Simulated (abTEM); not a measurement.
# A simulated STEM picture of monolayer TaS₂

Monolayer TaS₂, with a = 3.343 Å in the plane. Multislice simulation (abTEM) with 80 keV electrons focused to a probe of 30 mrad half-angle, through the single layer, with the atoms at rest. The potential is that of free atoms plus the change by bonding from a PBE density from GPAW (a 600 eV cutoff and 9 × 9 × 1 k-points). The annular bright-field detector collects from 15 to 30 mrad. Columns that are equal by symmetry are averaged. Symbols in the lower left quarter mark the atom columns.

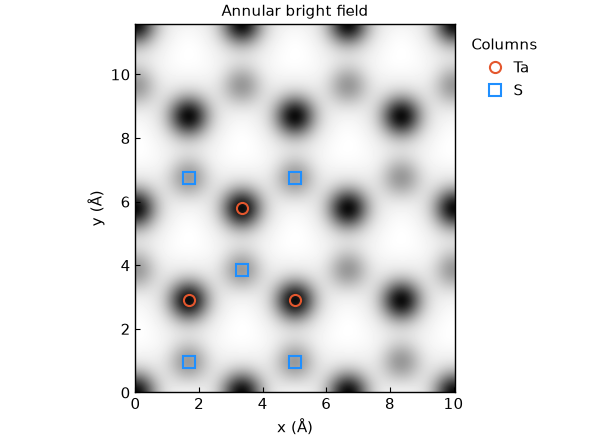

In the annular bright field atoms are dark: the Ta column lies about 5 % under the open gap and S about 2 %. In the length of one repeat the S column holds two atoms and the Ta column one.

The run (abTEM, STEM image, TaS2) took 11 s on 1 thread of Arm Neoverse N1, shared host.
